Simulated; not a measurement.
## RhB₂N₃: geometry relaxation (part 1 of 2)

RhB₂N₃ (Imm2, 6 atoms in the cell), computed with DFT, PBEsol, plane waves, PAW, no spin polarisation.

The structure was built on a prototype by a generator; it need not be a known phase. Figures and captions count atoms from 1; the log counts them from 0 in places.

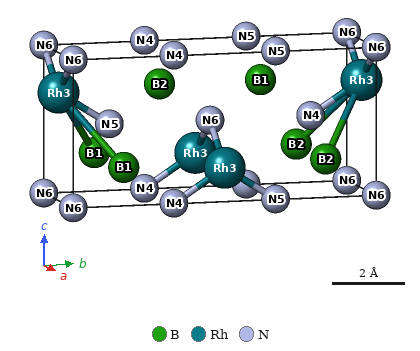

**Figure 1.** The starting structure (ball-and-stick view of the cell 2 times as large as that of the calculation, set on its symmetry axes, seen at an oblique angle; atoms are numbered from 1 in the order of the input). An atom can appear more than once, as a periodic image.

## Input file
```yaml
crystal:
  lattice:
    - [-1.49491606, 4.43321265, 2.10332435]
    - [1.49491606, -4.43321265, 2.10332435]
    - [1.49491606, 4.43321265, -2.10332435]
  atoms:
    - { symbol: B, position: [0.42682841, 0.26013273, 0.16669568] }
    - { symbol: B, position: [0.09343705, 0.26013273, 0.83330432] }
    - { symbol: Rh, position: [0.72944476, 0.22944476, 0.5] }
    - { symbol: "N", position: [0.33632323, 0.00413912, 0.33218411] }
    - { symbol: "N", position: [0.67195501, 0.00413912, 0.66781589] }
    - { symbol: "N", position: [0.00100953, 0.00100953, 0.0] }
kpoints:
  mp_grid: { grid: [8, 8, 8] }
hamiltonian:
  xc: pbesol
scf:
  occupations: { method: fermi_dirac, width: 0.03 }
relax:
  f_tol: 0.01
  cell: {}
  max_steps: 120
output:
  write_density: true
  write_potential: true
  elf: true
  volumetric_format: npy
```

Hardware: 2 threads of Arm Neoverse V2, 24 GiB of memory available, shared host.

Launched with:
```bash
dft run input.yaml --threads 2 --pin off --max-ram 2211MiB --backend cpu --events-out ev --progress --plain --runs-dir out
```

## What the program printed
```
basis.fft_grid_basis auto: the FFT boxes are laid along the combinations [[1, 1, 0], [0, 1, 0], [0, 1, 1]] of the cell's own vectors, 4.207, 5.130 and 2.990 Å long. The dense box has 30×36×20 points. Along the cell's own vectors, as sized, it would have 36×36×36, 2.16 times as many. Of the 4 symmetry operations that the crystal satisfies within crystal.symmetry.tolerance (time reversal apart; of a slab, those that keep its plane) the dense box along the cell's own vectors carries 4, and the one as laid loses 3 of those. basis.fft_grid_basis: typed keeps the cell's own vectors: state it where this run's energies or levels are differenced outside the engine with another run's, or held beside a run that keeps those vectors. Those combinations have planes normal to reciprocal vector 3, as the cell's own vectors have. Each planar average written beside output.write_density, output.write_potential has a row for each plane of the box: 20. The volumetric files lie along those combinations, not along the cell's own vectors: a cube or XSF file states them, and fields.json those of NumPy files.
Engine: dft, aarch64-unknown-linux-gnu
Pseudopotentials: kind: paw
Pseudopotential: B, paw, valence charge 3, recommended cutoff 420 eV (normal), B.paw
Pseudopotential: Rh, paw, valence charge 17, recommended cutoff 420 eV (normal), Rh.paw
Pseudopotential: N, paw, valence charge 5, recommended cutoff 420 eV (normal), N.paw
Functional definition: PBEsol
  exchange = pbesol_x
  correlation = pbesol_c
Crystal: 6 atoms, lattice volume = 55.757 Å³
Basis set: ecut = 420 eV, 1081 PW (Γ), FFT grids on a1+a2, a2, a2+a3, exchange–correlation on 60×72×40 points (8 copies of the dense FFT grid, shifted against one another)
Bands: 25, of which v1, the nominal top of the filled ones, is band 19 counted from 1 (18 counted from 0)
Symmetry: 4 space group operations
Space group: Imm2 (ITA 44), of the structure as read, at distance tolerance 3.8e-5 Å
k-points: 95 of 512 (time reversal used)
Non-local potential: B, projectors of the file, l = 0: 2, l = 1: 2, l = 2: 1
Non-local potential: Rh, projectors of the file, l = 0: 3, l = 1: 2, l = 2: 2, l = 3: 1
Non-local potential: N, projectors of the file, l = 0: 2, l = 1: 2, l = 2: 1
PAW form: soft (Blöchl's): semilocal exchange-correlation on the pseudo side does not see the compensation charge
PAW frozen core: B, regenerated for the run's functional, and the local potential with it (the file was generated under x = pbe(κ = 0.804, μ = 0.2195149727645171), c = pbe(β = 0.06672455060314922))
PAW frozen core: Rh, regenerated for the run's functional, and the local potential with it (the file was generated under x = pbe(κ = 0.804, μ = 0.2195149727645171), c = pbe(β = 0.06672455060314922))
PAW frozen core: N, regenerated for the run's functional, and the local potential with it (the file was generated under x = pbe(κ = 0.804, μ = 0.2195149727645171), c = pbe(β = 0.06672455060314922))
PAW one-centre angular grid: B, 110 points (default); XC on 64 Gauss nodes
PAW one-centre angular grid: Rh, 590 points (default); XC on 64 Gauss nodes
PAW one-centre angular grid: N, 110 points (default); XC on 64 Gauss nodes
Initial density: superposition of atomic densities (neutral atoms: chi_scale 0, normalization atom), corrected by the library's trained network
Initial wavefunctions: pseudopotential atomic-orbital guess
Functional: x = pbesol(κ = 0.804, μ = 0.12345679012345678), c = pbesol(β = 0.046)
SCF iter   1: F=—  HF=-7776.020939 eV  |F-HF|=—  |Δ(HF+E_count)|=         —  Δρ=2.17e-2  dr2=2.21e-1  ethr=1.77e-3  ⟨swp⟩=6.7  Hψ=10400  notcnv=0
preconditioner: auto → Kerker (q_TF=auto, 2.559 Å⁻¹)  [metal: Δε(μ)=0.028 eV  Ē_g=11.155 eV  σ=0.030 eV  W_gap=0.23  n_scr=10 (ndim 8)  ℏωp=27.2 eV  f_vac=0.000  D(μ)=2.37/eV (n_scr^D=18)]
SCF iter   2: F=—  HF=-7775.982616 eV  |F-HF|=—  |Δ(HF+E_count)|=   3.83e-2  Δρ=1.04e-2  dr2=7.12e-2  ethr=5.81e-4  ⟨swp⟩=2.0  Hψ=3525  notcnv=0  defer=50
SCF iter   3: F=—  HF=-7775.964489 eV  |F-HF|=—  |Δ(HF+E_count)|=   1.81e-2  Δρ=2.10e-3  dr2=5.80e-3  ethr=1.87e-4  ⟨swp⟩=2.9  Hψ=3861  notcnv=0  defer=75
SCF iter   4: F=—  HF=-7775.962961 eV  |F-HF|=—  |Δ(HF+E_count)|=   1.53e-3  Δρ=5.35e-4  dr2=2.10e-4  ethr=1.53e-5  ⟨swp⟩=2.6  Hψ=3686  notcnv=0  defer=75
SCF iter   5: F=—  HF=-7775.962937 eV  |F-HF|=—  |Δ(HF+E_count)|=   2.40e-5  Δρ=1.41e-4  dr2=2.08e-5  ethr=5.53e-7  ⟨swp⟩=2.6  Hψ=3463  notcnv=0  defer=75
SCF iter   6: F=—  HF=-7775.962927 eV  |F-HF|=—  |Δ(HF+E_count)|=   9.36e-6  Δρ=7.35e-5  dr2=2.42e-6  ethr=5.47e-8  ⟨swp⟩=2.9  Hψ=3985  notcnv=0  defer=75
SCF iter   7: F=—  HF=-7775.962927 eV  |F-HF|=—  |Δ(HF+E_count)|=   2.30e-7  Δρ=2.67e-5  dr2=3.38e-7  ethr=6.36e-9  ⟨swp⟩=2.7  Hψ=4007  notcnv=0  defer=75
SCF iter   8: F=-7775.962927 eV  HF=-7775.962927 eV  |F-HF|=4.00e-9  |Δ(HF+E_count)|=   4.04e-9  Δρ=1.15e-5  dr2=4.16e-8  ethr=2.63e-10  ⟨swp⟩=7.8  Hψ=13479  notcnv=0
SCF 1 converged in 8 iterations: F = -7775.962927 eV  dr2 = 4.16e-8
  greatest PAW one-centre occupation: 1.000 electrons in one spin orbital (limit 2), on the Rh atom at site 2 (counted from 0), in its partial waves of l = 0
relax step   1: F+E_penalty+E_count = -7775.96292723 eV  Δ(F+E_penalty+E_count) = +0.000e0 eV  max|allowed force component| = 7.116e0 eV/Å  Δτ_max = 0.0000 Å  P = -11.311 GPa  Ω = 55.757 Å³  (8 SCF iters, dr2 threshold 1.00e-7 eV, accepted)
Crystal: 6 atoms, lattice volume = 50.841 Å³
Basis set: ecut = 420 eV, 1009 PW (Γ), FFT grids on a1+a2, a2, a2+a3, exchange–correlation on 60×72×40 points (8 copies of the dense FFT grid, shifted against one another)
Initial density: handed on by an earlier stage of this run
Initial wavefunctions: those handed on with the density
iter 1 solved again at ethr=1.04e-3 eV; its pass at ethr=3.10e-3 eV (dr2=3.94e-1 eV) is discarded
SCF iter   1: F=—  HF=-7779.529571 eV  |F-HF|=—  |Δ(HF+E_count)|=         —  Δρ=3.00e-2  dr2=3.93e-1  ethr=1.04e-3  ⟨swp⟩=1.2  Hψ=13818  notcnv=0
preconditioner: auto → Kerker (q_TF=auto, 2.599 Å⁻¹)  [metal: Δε(μ)=0.012 eV  Ē_g=11.971 eV  σ=0.030 eV  W_gap=0.10  n_scr=10 (ndim 8)  ℏωp=28.5 eV  f_vac=0.000  D(μ)=4.77/eV (n_scr^D=58)]
SCF iter   2: F=—  HF=-7779.479140 eV  |F-HF|=—  |Δ(HF+E_count)|=   5.04e-2  Δρ=1.57e-2  dr2=1.31e-1  ethr=1.04e-3  ⟨swp⟩=2.0  Hψ=2778  notcnv=0
SCF iter   3: F=—  HF=-7779.452262 eV  |F-HF|=—  |Δ(HF+E_count)|=   2.69e-2  Δρ=2.51e-3  dr2=4.54e-3  ethr=3.45e-4  ⟨swp⟩=3.0  Hψ=4025  notcnv=0
SCF iter   4: F=—  HF=-7779.451258 eV  |F-HF|=—  |Δ(HF+E_count)|=   1.00e-3  Δρ=6.40e-4  dr2=2.37e-4  ethr=1.19e-5  ⟨swp⟩=2.1  Hψ=4171  notcnv=0
SCF iter   5: F=—  HF=-7779.451230 eV  |F-HF|=—  |Δ(HF+E_count)|=   2.87e-5  Δρ=1.79e-4  dr2=1.82e-5  ethr=6.23e-7  ⟨swp⟩=2.7  Hψ=3716  notcnv=0
SCF iter   6: F=—  HF=-7779.451229 eV  |F-HF|=—  |Δ(HF+E_count)|=   8.69e-7  Δρ=4.66e-5  dr2=1.03e-6  ethr=4.79e-8  ⟨swp⟩=2.5  Hψ=4004  notcnv=0
SCF iter   7: F=-7779.451229 eV  HF=-7779.451229 eV  |F-HF|=5.54e-8  |Δ(HF+E_count)|=   4.00e-9  Δρ=1.32e-5  dr2=1.37e-7  ethr=1.58e-9  ⟨swp⟩=8.4  Hψ=14316  notcnv=0
SCF 2 converged in 7 iterations: F = -7779.451229 eV  dr2 = 1.37e-7
[... from here on the iterations of each SCF are left out, up to the last one ...]
relax step   2: F+E_penalty+E_count = -7779.45122868 eV  Δ(F+E_penalty+E_count) = -3.488e0 eV  max|allowed force component| = 3.846e0 eV/Å  Δτ_max = 0.1949 Å  P = -14.156 GPa  Ω = 50.841 Å³  energy of the carried Pulay correction = +1.966e-2 eV  (7 SCF iters, dr2 threshold 6.00e-7 eV, accepted)
Crystal: 6 atoms, lattice volume = 46.842 Å³
Basis set: ecut = 420 eV, 933 PW (Γ), FFT grids on a1+a2, a2, a2+a3, exchange–correlation on 60×72×40 points (8 copies of the dense FFT grid, shifted against one another)
preconditioner: auto → Kerker (q_TF=auto, 2.635 Å⁻¹)  [metal: Δε(μ)=0.023 eV  Ē_g=12.734 eV  σ=0.030 eV  W_gap=0.18  n_scr=10 (ndim 8)  ℏωp=29.7 eV  f_vac=0.000  D(μ)=2.79/eV (n_scr^D=34)]
SCF 3 converged in 7 iterations: F = -7781.129469 eV  dr2 = 2.51e-7
relax step   3: F+E_penalty+E_count = -7781.12946881 eV  Δ(F+E_penalty+E_count) = -1.678e0 eV  max|allowed force component| = 1.958e0 eV/Å  Δτ_max = 0.1409 Å  P = -4.351 GPa  Ω = 46.842 Å³  energy of the carried Pulay correction = +3.705e-2 eV  (7 SCF iters, dr2 threshold 6.00e-7 eV, accepted)
Crystal: 6 atoms, lattice volume = 44.236 Å³
Basis set: ecut = 420 eV, 843 PW (Γ), FFT grids on a1+a2, a2, a2+a3, exchange–correlation on 60×72×40 points (8 copies of the dense FFT grid, shifted against one another)
preconditioner: auto → Kerker (q_TF=auto, 2.660 Å⁻¹)  [metal: Δε(μ)=0.105 eV  Ē_g=13.105 eV  σ=0.030 eV  W_gap=0.47  n_scr=10 (ndim 8)  ℏωp=30.6 eV  f_vac=0.000  D(μ)=0.82/eV (n_scr^D=6)]
SCF 4 converged in 7 iterations: F = -7781.734858 eV  dr2 = 3.11e-7
relax step   4: F+E_penalty+E_count = -7781.73485757 eV  Δ(F+E_penalty+E_count) = -6.054e-1 eV  max|allowed force component| = 8.096e-1 eV/Å  Δτ_max = 0.1324 Å  P = +7.135 GPa  Ω = 44.236 Å³  energy of the carried Pulay correction = +4.914e-2 eV  (7 SCF iters, dr2 threshold 6.00e-7 eV, accepted)
Crystal: 6 atoms, lattice volume = 44.974 Å³
Basis set: ecut = 420 eV, 875 PW (Γ), FFT grids on a1+a2, a2, a2+a3, exchange–correlation on 60×72×40 points (8 copies of the dense FFT grid, shifted against one another)
preconditioner: auto → Kerker (q_TF=auto, 2.653 Å⁻¹)  [metal: Δε(μ)=0.024 eV  Ē_g=12.976 eV  σ=0.030 eV  W_gap=0.20  n_scr=10 (ndim 8)  ℏωp=30.3 eV  f_vac=0.000  D(μ)=0.90/eV (n_scr^D=6)]
SCF 5 converged in 6 iterations: F = -7781.773419 eV  dr2 = 6.76e-8
relax step   5: F+E_penalty+E_count = -7781.77341878 eV  Δ(F+E_penalty+E_count) = -3.856e-2 eV  max|allowed force component| = 3.898e-1 eV/Å  Δτ_max = 0.0409 Å  P = +1.627 GPa  Ω = 44.974 Å³  energy of the carried Pulay correction = +4.566e-2 eV  (6 SCF iters, dr2 threshold 6.00e-7 eV, accepted)
Crystal: 6 atoms, lattice volume = 45.164 Å³
preconditioner: auto → Kerker (q_TF=auto, 2.651 Å⁻¹)  [metal: Δε(μ)=0.048 eV  Ē_g=12.930 eV  σ=0.030 eV  W_gap=0.38  n_scr=10 (ndim 8)  ℏωp=30.3 eV  f_vac=0.000  D(μ)=0.87/eV (n_scr^D=6)]
SCF 6 converged in 6 iterations: F = -7781.783503 eV  dr2 = 1.84e-8
relax step   6: F+E_penalty+E_count = -7781.78350317 eV  Δ(F+E_penalty+E_count) = -1.008e-2 eV  max|allowed force component| = 1.132e-1 eV/Å  Δτ_max = 0.0115 Å  P = +0.022 GPa  Ω = 45.164 Å³  energy of the carried Pulay correction = +4.477e-2 eV  (6 SCF iters, dr2 threshold 6.00e-7 eV, accepted)
Crystal: 6 atoms, lattice volume = 45.157 Å³
preconditioner: auto → Kerker (q_TF=auto, 2.651 Å⁻¹)  [metal: Δε(μ)=0.043 eV  Ē_g=12.937 eV  σ=0.030 eV  W_gap=0.34  n_scr=10 (ndim 8)  ℏωp=30.3 eV  f_vac=0.000  D(μ)=0.83/eV (n_scr^D=6)]
SCF 7 converged in 6 iterations: F = -7781.784767 eV  dr2 = 1.66e-9
relax step   7: F+E_penalty+E_count = -7781.78476711 eV  Δ(F+E_penalty+E_count) = -1.264e-3 eV  max|allowed force component| = 2.590e-2 eV/Å  Δτ_max = 0.0053 Å  P = +0.019 GPa  Ω = 45.157 Å³  energy of the carried Pulay correction = +4.480e-2 eV  (6 SCF iters, dr2 threshold 6.00e-7 eV, accepted)
Crystal: 6 atoms, lattice volume = 45.162 Å³
Basis set: ecut = 420 eV, 883 PW (Γ), FFT grids on a1+a2, a2, a2+a3, exchange–correlation on 60×72×40 points (8 copies of the dense FFT grid, shifted against one another)
preconditioner: auto → Kerker (q_TF=auto, 2.651 Å⁻¹)  [metal: Δε(μ)=0.046 eV  Ē_g=12.936 eV  σ=0.030 eV  W_gap=0.36  n_scr=10 (ndim 8)  ℏωp=30.3 eV  f_vac=0.000  D(μ)=0.85/eV (n_scr^D=6)]
SCF 8 converged in 6 iterations: F = -7781.784703 eV  dr2 = 2.62e-9
relax step   8: F+E_penalty+E_count = -7781.78470301 eV  Δ(F+E_penalty+E_count) = +6.410e-5 eV  max|allowed force component| = 7.064e-2 eV/Å  Δτ_max = 0.0032 Å  P = +0.011 GPa  Ω = 45.162 Å³  energy of the carried Pulay correction = +4.478e-2 eV  (6 SCF iters, dr2 threshold 9.69e-8 eV, rejected (line search))
Crystal: 6 atoms, lattice volume = 45.156 Å³
preconditioner: auto → Kerker (q_TF=auto, 2.651 Å⁻¹)  [metal: Δε(μ)=0.046 eV  Ē_g=12.936 eV  σ=0.030 eV  W_gap=0.36  n_scr=10 (ndim 8)  ℏωp=30.3 eV  f_vac=0.000  D(μ)=0.83/eV (n_scr^D=6)]
SCF 9 converged in 8 iterations: F = -7781.784829 eV  dr2 = 6.09e-12
relax step   9: F+E_penalty+E_count = -7781.78482886 eV  Δ(F+E_penalty+E_count) = -6.175e-5 eV  max|allowed force component| = 3.399e-3 eV/Å  Δτ_max = 0.0009 Å  P = +0.012 GPa  Ω = 45.156 Å³  energy of the carried Pulay correction = +4.480e-2 eV  (8 SCF iters, accepted)
Basis set: ecut = 420 eV, 883 PW (Γ), FFT grids on a1+a2, a2, a2+a3, exchange–correlation on 60×64×36 points (8 copies of the dense FFT grid, shifted against one another)
Initial wavefunctions: pseudopotential atomic-orbital guess (no wavefunctions were taken with the density)
preconditioner: auto → Kerker (q_TF=auto, 2.651 Å⁻¹)  [metal: Δε(μ)=0.045 eV  Ē_g=12.937 eV  σ=0.030 eV  W_gap=0.36  n_scr=10 (ndim 8)  ℏωp=30.3 eV  f_vac=0.000  D(μ)=0.83/eV (n_scr^D=6)]
SCF 10 converged in 6 iterations: F = -7781.767827 eV  dr2 = 1.26e-11
relax step  10: F+E_penalty+E_count = -7781.76782658 eV  Δ(F+E_penalty+E_count) = +1.700e-2 eV  max|allowed force component| = 4.566e-3 eV/Å  Δτ_max = 0.0000 Å  P = -0.548 GPa  Ω = 45.156 Å³  stress off target by 6.75e-1 GPa  SCF on the basis re-selected at this cell (its energy is not comparable with the rows above)  (6 SCF iters)
basis re-selected at this cell: Δ(F+E_penalty+E_count) = +1.700e-2 eV, ΔP = -0.560 GPa vs the last step (what re-selecting the basis moved, of the pressure what is left beyond the Pulay correction that the steps carried, after the strain that the cell walked since its last selection, with what the two solves' SCF thresholds leave and, on support functions, any second-order correction that the steps lacked; it is no measure of the basis error at this ecutwfc). The dense FFT grid was sized anew with the basis: this SCF ran on 30×32×18 points, the steps before it on 30×36×20, so part of this shift can come from that change (see relax.cell in the input reference). This SCF's stress stands 6.75e-1 GPa from its target on what of the cell is left free (relax.cell.stress_tol is 5.00e-2 GPa) and its largest allowed force component is 4.57e-3 eV/Å (relax.f_tol is 1.00e-2 eV/Å): not within both, so this SCF does not close the relaxation
Crystal: 6 atoms, lattice volume = 45.069 Å³
Basis set: ecut = 420 eV, 875 PW (Γ), FFT grids on a1+a2, a2, a2+a3, exchange–correlation on 60×64×36 points (8 copies of the dense FFT grid, shifted against one another)
preconditioner: auto → Kerker (q_TF=auto, 2.652 Å⁻¹)  [metal: Δε(μ)=0.045 eV  Ē_g=12.955 eV  σ=0.030 eV  W_gap=0.36  n_scr=10 (ndim 8)  ℏωp=30.3 eV  f_vac=0.000  D(μ)=0.82/eV (n_scr^D=6)]
SCF 11 converged in 6 iterations: F = -7781.768437 eV  dr2 = 1.25e-9
relax step  11: F+E_penalty+E_count = -7781.76843673 eV  Δ(F+E_penalty+E_count) = -6.101e-4 eV  max|allowed force component| = 4.004e-3 eV/Å  Δτ_max = 0.0003 Å  P = +0.074 GPa  Ω = 45.069 Å³  energy of the carried Pulay correction = +4.486e-4 eV  (6 SCF iters, dr2 threshold 6.00e-7 eV, accepted)
Crystal: 6 atoms, lattice volume = 45.079 Å³
preconditioner: auto → Kerker (q_TF=auto, 2.652 Å⁻¹)  [metal: Δε(μ)=0.043 eV  Ē_g=12.952 eV  σ=0.030 eV  W_gap=0.34  n_scr=10 (ndim 8)  ℏωp=30.3 eV  f_vac=0.000  D(μ)=0.82/eV (n_scr^D=6)]
SCF 12 converged in 6 iterations: F = -7781.768388 eV  dr2 = 2.38e-11
relax step  12: F+E_penalty+E_count = -7781.76838756 eV  Δ(F+E_penalty+E_count) = +4.916e-5 eV  max|allowed force component| = 1.271e-3 eV/Å  Δτ_max = 0.0003 Å  P = +0.005 GPa  Ω = 45.079 Å³  energy of the carried Pulay correction = +3.947e-4 eV  (6 SCF iters, accepted)
iter 1 solved again at ethr=8.98e-8 eV; its pass at ethr=3.10e-3 eV (dr2=3.41e-5 eV) is discarded
SCF iter   1: F=—  HF=-7781.767975 eV  |F-HF|=—  |Δ(HF+E_count)|=         —  Δρ=1.44e-5  dr2=1.51e-8  ethr=8.98e-8  ⟨swp⟩=3.1  Hψ=16560  notcnv=0
SCF iter   2: F=—  HF=-7781.767975 eV  |F-HF|=—  |Δ(HF+E_count)|=   4.30e-7  Δρ=7.31e-6  dr2=2.94e-9  ethr=3.98e-11  ⟨swp⟩=2.9  Hψ=4645  notcnv=0
SCF iter   3: F=—  HF=-7781.767975 eV  |F-HF|=—  |Δ(HF+E_count)|=   4.94e-9  Δρ=1.10e-6  dr2=9.21e-11  ethr=7.73e-12  ⟨swp⟩=2.1  Hψ=3528  notcnv=0
iter 4 did not close the SCF: its close was put off for the readings that it lacked (scf_convergence_deferred on its scf_iter line)
SCF iter   4: F=-7781.767975 eV  HF=-7781.767975 eV  |F-HF|=0.00e0  |Δ(HF+E_count)|=  1.04e-10  Δρ=1.57e-7  dr2=3.21e-12  ethr=1.00e-12  ⟨swp⟩=1.0  Hψ=2376  notcnv=0
iter 5 did not close the SCF: its close was put off for the readings that it lacked (scf_convergence_deferred on its scf_iter line)
SCF iter   5: F=-7781.767975 eV  HF=-7781.767975 eV  |F-HF|=2.73e-12  |Δ(HF+E_count)|=  3.64e-12  Δρ=2.98e-8  dr2=4.80e-13  ethr=1.00e-12  ⟨swp⟩=1.0  Hψ=2375  notcnv=0
iter 6 did not close the SCF: its close was put off for the readings that it lacked (scf_convergence_deferred on its scf_iter line)
SCF iter   6: F=-7781.767975 eV  HF=-7781.767975 eV  |F-HF|=1.82e-12  |Δ(HF+E_count)|=  3.64e-12  Δρ=1.18e-8  dr2=1.03e-13  ethr=1.00e-12  ⟨swp⟩=1.0  Hψ=2375  notcnv=0
iter 7 did not close the SCF: its close was put off for the readings that it lacked (scf_convergence_deferred on its scf_iter line)
SCF iter   7: F=-7781.767975 eV  HF=-7781.767975 eV  |F-HF|=9.09e-13  |Δ(HF+E_count)|=  1.82e-12  Δρ=5.87e-9  dr2=1.22e-14  ethr=1.00e-12  ⟨swp⟩=1.0  Hψ=2375  notcnv=0
SCF iter   8: F=-7781.767975 eV  HF=-7781.767975 eV  |F-HF|=9.09e-13  |Δ(HF+E_count)|=  9.09e-13  Δρ=9.20e-10  dr2=4.88e-16  ethr=1.00e-12  ⟨swp⟩=2.6  Hψ=7016  notcnv=0
SCF 13 converged in 8 iterations: F = -7781.767975 eV  dr2 = 4.88e-16
relax step  13: F+E_penalty+E_count = -7781.76797543 eV  Δ(F+E_penalty+E_count) = +4.121e-4 eV  max|allowed force component| = 1.313e-3 eV/Å  Δτ_max = 0.0000 Å  P = -0.006 GPa  Ω = 45.079 Å³  stress off target by 1.63e-2 GPa  SCF on the basis re-selected at this cell (its energy is not comparable with the rows above)  (8 SCF iters)
```

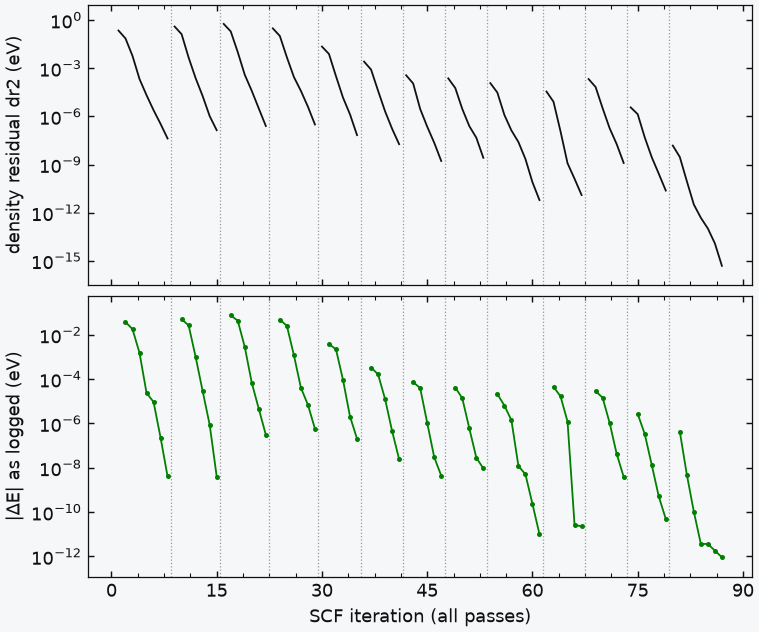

**Figure 2.** Convergence of the self-consistent field: density residual dr2 and size of the energy change against the SCF iteration. The dotted lines part the SCF passes of the relaxation: geometry steps, rejected trials and re-solves on a re-selected basis. The 13 passes take 6 to 8 iterations each, 87 in all.

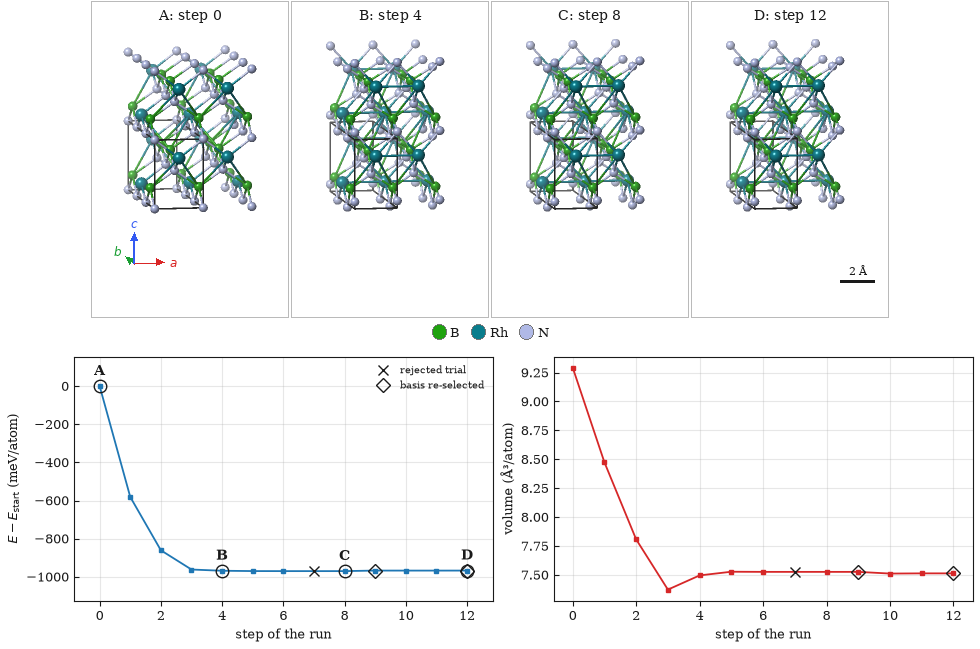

**Figure 3.** Frames of the relaxation (ball-and-stick view of the cell 2 times as large as that of the calculation, set on its symmetry axes, repeated 2 × 1 × 2, seen slightly off an axis) above the curves, on which the letters mark them (the first geometry is step 0 here and step 1 in the log).

The PBEsol relaxation behind this (6 atoms in its input) took 90 s of wall time on 2 threads of Arm Neoverse V2. The machine was shared with other jobs. The program was a development build.
